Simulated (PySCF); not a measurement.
# C4H6 (SMILES CC#CC): MP2/6-31G(d,p) (spherical functions)

What is the vertical ionisation energy of C4H6 at MP2/6-31G** (spherical functions)? 

The calculation is run with PySCF 2.14.0.

## (1) The system as given

C4H6: 10 atoms, total charge 0, spin state singlet. SMILES: `CC#CC`. The shape is that of a PBE0-D4/def2-TZVP optimisation.

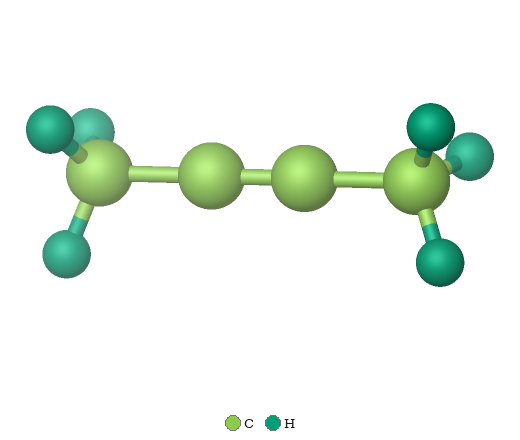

Viewed from a chosen angle; carbon green, hydrogen teal.

## (2) A single-point energy at MP2/6-31G(d,p) (spherical functions)

File calc.py:

```python
from pyscf import gto, mp

system = gto.M(
    atom=[
    ('C', (-0.988400, 1.211300, -1.318100)),
    ('C', (-0.283900, 0.351000, -0.385600)),
    ('C', (0.299800, -0.361500, 0.386500)),
    ('C', (1.005100, -1.221500, 1.318700)),
    ('H', (-1.555600, 0.623200, -2.044200)),
    ('H', (-1.691300, 1.865400, -0.795800)),
    ('H', (-0.291300, 1.844700, -1.872600)),
    ('H', (2.083000, -1.195200, 1.139600)),
    ('H', (0.830200, -0.909200, 2.351500)),
    ('H', (0.675500, -2.259300, 1.223000)),
],
    verbose=3,
    spin=0,
    charge=0,
    basis='6-31g**',
    max_memory=1860,
)

hf = system.RHF()
hf.conv_tol = 1e-10
hf.kernel()
if not hf.converged:
    hf = hf.newton().run(hf.mo_coeff, hf.mo_occ)

pt = mp.MP2(hf, frozen=4).run()
etot = pt.e_tot
print('E(%s) = %.9f' % ('MP2', etot))
```

On the command line:

```bash
$ OMP_NUM_THREADS=1 python calc.py
```

Standard output:

```text
converged SCF energy = -154.917608490369
E(RMP2) = -155.456632406475  E_corr = -0.539023916105396
E(SCS-RMP2) = -155.455696986855  E_corr = -0.538088496485658
E(MP2) = -155.456632406
```

Run time: 2 s. Hardware: 1 thread of Arm Neoverse V1, shared host; peak memory 0.2 GiB.

## (3) The doublet cation, same level

File job.py:

```python
from pyscf import gto, scf, mp

molecule = gto.Mole()
molecule.atom = '''
C     -0.988400     1.211300    -1.318100
C     -0.283900     0.351000    -0.385600
C      0.299800    -0.361500     0.386500
C      1.005100    -1.221500     1.318700
H     -1.555600     0.623200    -2.044200
H     -1.691300     1.865400    -0.795800
H     -0.291300     1.844700    -1.872600
H      2.083000    -1.195200     1.139600
H      0.830200    -0.909200     2.351500
H      0.675500    -2.259300     1.223000
'''
molecule.max_memory = 1860
molecule.spin = 1
molecule.verbose = 3
molecule.basis = '6-31g**'
molecule.charge = 1
molecule.build()

mf = scf.UHF(molecule)
mf.conv_tol = 1e-10
mf.kernel()
if not mf.converged:
    mf = mf.newton().run(mf.mo_coeff, mf.mo_occ)

pt = mp.MP2(mf, frozen=4).run()
etot = pt.e_tot
print('E = %.10f Eh' % etot)
```

On the command line:

```bash
$ OMP_NUM_THREADS=1 python job.py
```

Standard output:

```text
converged SCF energy = -154.614479822883  <S^2> = 0.7543635  2S+1 = 2.0043587
E(UMP2) = -155.104254595539  E_corr = -0.489774772655841
E(SCS-UMP2) = -155.105074659672  E_corr = -0.49059483678912
E = -155.1042545955 Eh
```

It took 3.3 s on 1 thread of Arm Neoverse V1, shared host; peak memory 0.2 GiB.

## (4) Summary of results

At MP2/6-31G** (spherical functions), 4 core orbitals frozen:

| quantity | value |
| --- | --- |
| singlet C4H6: total energy | -155.45663 Eh |
| singlet C4H6: dipole moment (Hartree–Fock density) | 0.00 D |
| singlet C4H6: HOMO energy (Hartree–Fock orbitals) | -9.66 eV |
| singlet C4H6: LUMO energy (Hartree–Fock orbitals) | 6.15 eV |
| singlet C4H6: HOMO–LUMO gap (Hartree–Fock orbitals) | 15.80 eV |
| singlet C4H6: correlation energy (4 core orbitals frozen) | -539.0 mEh |
| doublet cation: total energy | -155.10425 Eh |
| doublet cation: HOMO energy (Hartree–Fock orbitals) (highest over α and β) | -17.46 eV |
| doublet cation: LUMO energy (Hartree–Fock orbitals) (lowest over α and β) | -6.87 eV |
| doublet cation: correlation energy (4 core orbitals frozen) | -489.8 mEh |
| doublet cation: ⟨S²⟩ of the reference determinant | 0.754 |
| vertical ionisation energy (to the doublet cation) | 9.589 eV |

In words: Removing an electron at fixed nuclei costs 9.59 eV (221 kcal/mol).
